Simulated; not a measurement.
# BCl2F: molecular dynamics

Aim: follow the molecule's vibrations and see whether its bonds hold. The start is relaxed first. Runs: 150 steps of 1 fs at constant energy, with velocities drawn for 2000 K; 150 steps of 1 fs under a Langevin thermostat at 500 K. SMILES of the start: FB(Cl)Cl.

Program: an electronic-structure code. Level of theory: RHF/def2-SVP. These are calculated values, not measurements.

## 1. The structure to begin with

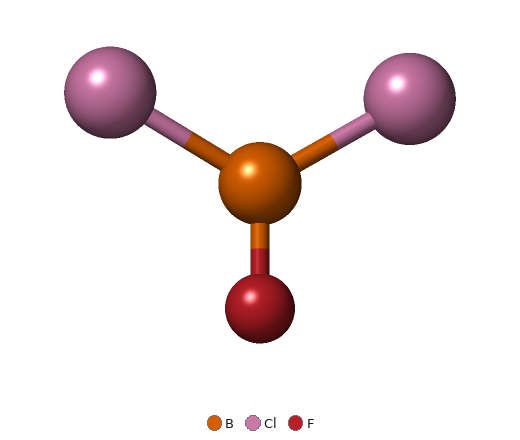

The starting structure, seen from a chosen angle (boron orange, chlorine pink, fluorine red).

Structure file:

```xyz
4

B     0.0000    0.0000    0.0000
Cl    0.0000    0.0000    1.8600
F     1.1431    0.0000   -0.6600
Cl   -1.6108    0.0000   -0.9300
```

## 2. Relaxing the start

File input.yaml:

```yaml
crystal:
  periodic: [false, false, false]
  atoms:
    - { symbol: B, position_ang: [0.0, 0.0, 0.0] }
    - { symbol: Cl, position_ang: [0.0, 0.0, 1.86] }
    - { symbol: F, position_ang: [1.1431, 0.0, -0.66] }
    - { symbol: Cl, position_ang: [-1.6108, 0.0, -0.93] }
basis:
  gaussian: { orbitals: def2-SVP }
hamiltonian:
  xc: hf
relax:
  f_tol: 0.02
  max_steps: 40
```

Command:

```console
$ dft run input.yaml --threads 1 --pin off --max-ram 2048MiB --backend cpu --events-out ev --progress --plain --runs-dir out
```

The program printed (excerpt; [...] marks lines left out):

```text
Warning: RAYON_NUM_THREADS=1 ignored (pool sized by the plan → 1); use --threads N
[...]
Functional definition: HF
[...]
651 factors; integrals over basis functions are off by at most 1.8e-4 eV
[...]
mean field -28377.96621759 eV, -1042.8710232200 hartree, gradient 3.9e-5 eV, S^2 0.000000; 0 other end points of the search recorded, 0 dependent functions left out
[...]
reference -28377.96621759 eV, -1042.8710232200 hartree; 24, 24 occupied and 40, 40 virtual orbitals, 651 factors
relax step   1: F+E_penalty+E_count = -28377.96621759 eV  Δ(F+E_penalty+E_count) = +0.000e0 eV  max|allowed force component| = 2.547e0 eV/Å  Δτ_max = 0.0000 Å  (35 SCF iters, accepted)
[...]
relax step   5: F+E_penalty+E_count = -28378.29759653 eV  Δ(F+E_penalty+E_count) = -6.266e-5 eV  max|allowed force component| = 3.604e-2 eV/Å  Δτ_max = 0.0026 Å  (37 SCF iters, accepted)
[...]
relax step   6: F+E_penalty+E_count = -28378.29761846 eV  Δ(F+E_penalty+E_count) = -2.192e-5 eV  max|allowed force component| = 1.490e-4 eV/Å  Δτ_max = 0.0010 Å  (36 SCF iters, accepted)
651 factors; integrals over basis functions are off by at most 2.8e-4 eV
[...]
mean field -28378.29761846 eV, -1042.8832019772 hartree, gradient 5.8e-6 eV, S^2 0.000000; 1 other end points of the search recorded, 0 dependent functions left out
[...]
reference -28378.29761846 eV, -1042.8832019772 hartree; 24, 24 occupied and 40, 40 virtual orbitals, 651 factors
Total energy: -28378.29761846 eV, -1042.8832019772 hartree
Atom 0 at    -0.029825    -0.000000     0.017212 Å, force     0.000024    -0.000000    -0.000014 eV/Å
Atom 1 at    -0.002202     0.000000     1.765417 Å, force    -0.000048    -0.000000     0.000116 eV/Å
Atom 2 at     1.094336     0.000000    -0.631828 Å, force     0.000149     0.000000    -0.000086 eV/Å
Atom 3 at    -1.530010     0.000000    -0.880801 Å, force    -0.000124    -0.000000    -0.000016 eV/Å
Dipole moment:    -0.039498     0.000000     0.022805 e Å
```

Run time: 5 s. Hardware: 1 thread of Arm Neoverse V1, shared host; peak memory 0.11 GiB.

The steps of the relaxation:

| step | energy from step 1 (eV) | largest force component (eV/Å) |
| --- | --- | --- |
| 1 | 0.0000 | 2.5474 |
| 2 | -0.2868 | 1.0494 |
| 3 | -0.3303 | 0.2065 |
| 4 | -0.3313 | 0.0785 |
| 5 | -0.3314 | 0.0360 |
| 6 | -0.3314 | 0.0001 |

Step 1 is the start.

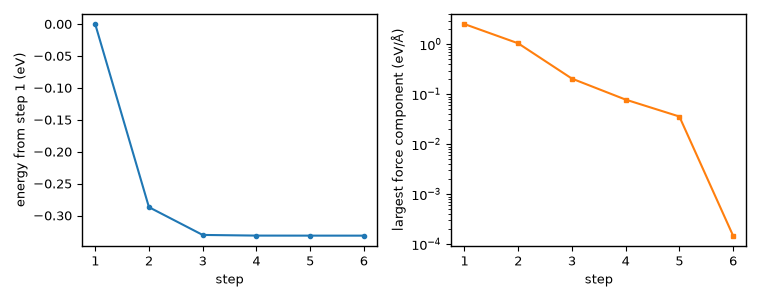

How energy and force went from step to step.

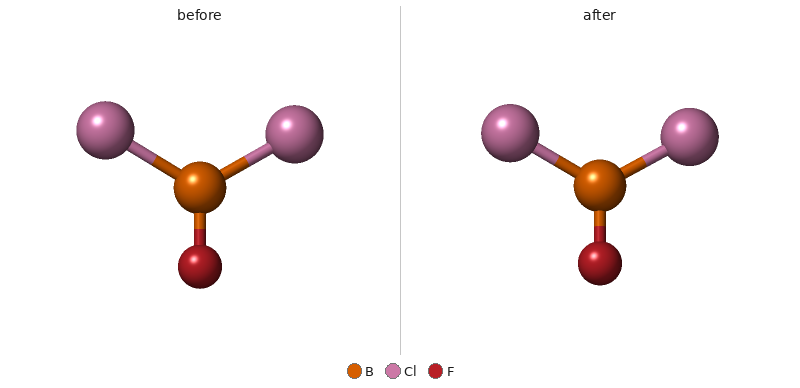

Before and after, at one scale.

After: Bond lengths: B1–Cl2 1.748 Å, B1–F3 1.298 Å, B1–Cl4 1.748 Å. Angles: Cl2–B1–F3 119.1°, Cl2–B1–Cl4 121.8°, F3–B1–Cl4 119.1°.

## 3. Run 1

150 steps of 1 fs at constant energy, with velocities drawn for 2000 K, from the relaxed start.

File input.yaml:

```yaml
crystal:
  periodic: [false, false, false]
  atoms:
    - { symbol: B, position_ang: [-0.029825, 0.0, 0.017212] }
    - { symbol: Cl, position_ang: [-0.002202, 0.0, 1.765417] }
    - { symbol: F, position_ang: [1.094336, 0.0, -0.631828] }
    - { symbol: Cl, position_ang: [-1.53001, 0.0, -0.880801] }
basis:
  gaussian: { orbitals: def2-SVP }
hamiltonian:
  xc: hf
md:
  timestep: 1.0
  n_steps: 150
  ensemble: nve
  temperature: 2000.0
  initial_velocities: maxwell_boltzmann
  seed: 725860
```

Command:

```console
$ dft run input.yaml --threads 1 --pin off --max-ram 2048MiB --backend cpu --events-out ev --progress --plain --runs-dir out
```

The program printed (excerpt; [...] marks lines left out):

```text
Warning: RAYON_NUM_THREADS=1 ignored (pool sized by the plan → 1); use --threads N
[...]
[... 1 set-up line as earlier in the session ...]
[...]
648 factors; integrals over basis functions are off by at most 5.7e-4 eV
[...]
mean field -28378.29761289 eV, -1042.8832017726 hartree, gradient 3.5e-5 eV, S^2 0.000000; 0 other end points of the search recorded, 0 dependent functions left out
[...]
reference -28378.29761289 eV, -1042.8832017726 hartree; 24, 24 occupied and 40, 40 virtual orbitals, 648 factors
md step     0: t =     0.00 fs  T =  2000.0 K  F+E_penalty+E_count = -28378.29761289 eV  E_kin = 0.517040 eV  conserved = -28377.78057289 eV  (35 SCF iters)
[...]
md step    19: t =    19.00 fs  T =   389.6 K  F+E_penalty+E_count = -28377.87950198 eV  E_kin = 0.100722 eV  conserved = -28377.77878001 eV  (57 SCF iters)
[...]
md step    38: t =    38.00 fs  T =  1069.3 K  F+E_penalty+E_count = -28378.05535317 eV  E_kin = 0.276436 eV  conserved = -28377.77891707 eV  (38 SCF iters)
[...]
md step    57: t =    57.00 fs  T =   783.1 K  F+E_penalty+E_count = -28377.98145624 eV  E_kin = 0.202451 eV  conserved = -28377.77900521 eV  (36 SCF iters)
[...]
md step    74: t =    74.00 fs  T =  1145.6 K  F+E_penalty+E_count = -28378.07574811 eV  E_kin = 0.296163 eV  conserved = -28377.77958515 eV  (35 SCF iters)
md step    75: t =    75.00 fs  T =  1336.8 K  F+E_penalty+E_count = -28378.12534770 eV  E_kin = 0.345579 eV  conserved = -28377.77976831 eV  (35 SCF iters)
```

## 4. The output, continued: dynamics from the start

Output, continued (excerpt; [...] marks lines left out):

```text
md step    76: t =    76.00 fs  T =  1498.4 K  F+E_penalty+E_count = -28378.16721868 eV  E_kin = 0.387372 eV  conserved = -28377.77984684 eV  (35 SCF iters)
[...]
md step    94: t =    94.00 fs  T =   818.5 K  F+E_penalty+E_count = -28377.99072193 eV  E_kin = 0.211611 eV  conserved = -28377.77911100 eV  (38 SCF iters)
[...]
md step   112: t =   112.00 fs  T =   868.4 K  F+E_penalty+E_count = -28378.00384765 eV  E_kin = 0.224486 eV  conserved = -28377.77936170 eV  (36 SCF iters)
[...]
md step   130: t =   130.00 fs  T =  1414.5 K  F+E_penalty+E_count = -28378.14462542 eV  E_kin = 0.365666 eV  conserved = -28377.77895920 eV  (36 SCF iters)
[...]
md step   148: t =   148.00 fs  T =   313.9 K  F+E_penalty+E_count = -28377.86020646 eV  E_kin = 0.081144 eV  conserved = -28377.77906271 eV  (37 SCF iters)
[...]
md step   149: t =   149.00 fs  T =   322.1 K  F+E_penalty+E_count = -28377.86234577 eV  E_kin = 0.083262 eV  conserved = -28377.77908385 eV  (38 SCF iters)
[...]
md step   150: t =   150.00 fs  T =   338.2 K  F+E_penalty+E_count = -28377.86651511 eV  E_kin = 0.087442 eV  conserved = -28377.77907297 eV  (59 SCF iters)
Total energy: -28377.86651511 eV, -1042.8673592217 hartree
Atom 0 at     0.044024    -0.000126     0.036092 Å, force    -1.813978     0.000103    -0.171470 eV/Å
Atom 1 at    -0.030036     0.000353     1.879231 Å, force     0.731831    -0.000746    -2.457585 eV/Å
Atom 2 at     1.027093    -0.000681    -0.815807 Å, force     0.959145     0.000306     1.694885 eV/Å
Atom 3 at    -1.488658     0.000051    -0.901774 Å, force     0.123002     0.000337     0.934170 eV/Å
Dipole moment:     0.093141     0.000020     0.088495 e Å
```

Run time: 93 s. Hardware: 1 thread of Arm Neoverse V1, shared host; peak memory 0.11 GiB.

## 5. The trajectory

One step in 6; energies are changes from step 0:

| time (fs) | T (K) | potential energy change (meV/atom) | total energy change (meV/atom) |
| --- | --- | --- | --- |
| 0.0 | 2000 | 0.0 | 0.00 |
| 6.0 | 1156 | 55.0 | 0.43 |
| 12.0 | 814 | 76.9 | 0.28 |
| 18.0 | 478 | 98.7 | 0.36 |
| 24.0 | 616 | 89.8 | 0.35 |
| 30.0 | 1206 | 51.6 | 0.24 |
| 36.0 | 1111 | 57.8 | 0.37 |
| 42.0 | 1197 | 52.3 | 0.38 |
| 48.0 | 1461 | 35.1 | 0.23 |
| 54.0 | 1025 | 63.4 | 0.36 |
| 60.0 | 644 | 88.0 | 0.33 |
| 66.0 | 304 | 110.0 | 0.40 |
| 72.0 | 729 | 82.5 | 0.40 |
| 78.0 | 1714 | 18.7 | 0.20 |
| 84.0 | 1738 | 17.3 | 0.31 |
| 90.0 | 1315 | 44.6 | 0.30 |
| 96.0 | 571 | 92.8 | 0.41 |
| 102.0 | 251 | 113.5 | 0.44 |
| 108.0 | 629 | 89.0 | 0.33 |
| 114.0 | 931 | 69.4 | 0.36 |
| 120.0 | 1379 | 40.4 | 0.29 |
| 126.0 | 1532 | 30.5 | 0.30 |
| 132.0 | 1443 | 36.3 | 0.32 |
| 138.0 | 1157 | 54.8 | 0.26 |
| 144.0 | 414 | 102.9 | 0.44 |
| 150.0 | 338 | 107.8 | 0.37 |

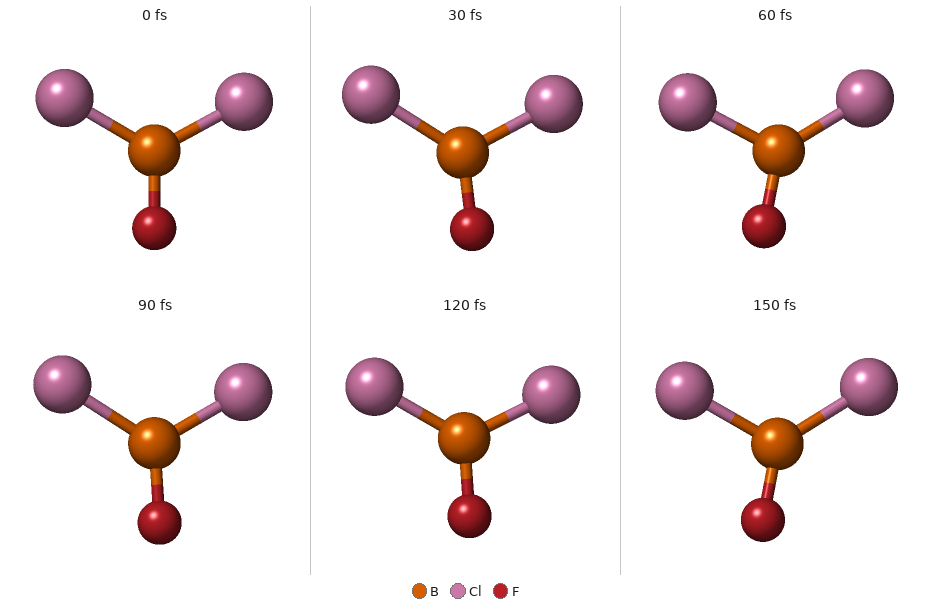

The system at six times, viewed from a chosen angle. Sticks join atoms within a bonding distance in each frame.

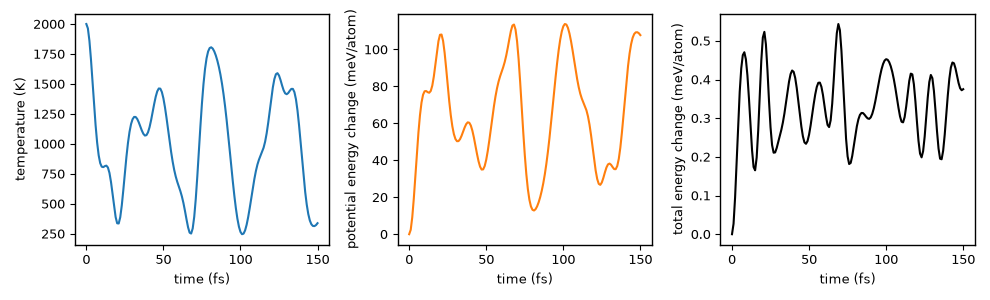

Time series of the run, each on its own scale.

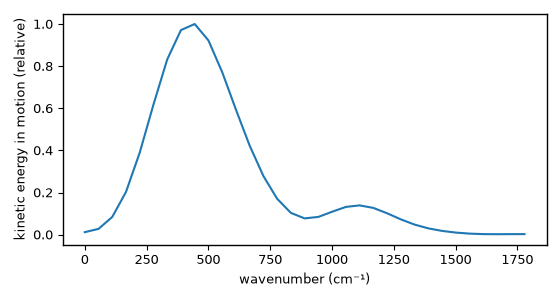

Power spectrum of the mass-weighted velocities; a run of 150 fs resolves no finer than about 440 cm⁻¹.

Maxima of the velocity power spectrum (cm⁻¹, relative height; resolution about 440 cm⁻¹): 440 (100), 1110 (14).

(Continued in part 2 of 2.)
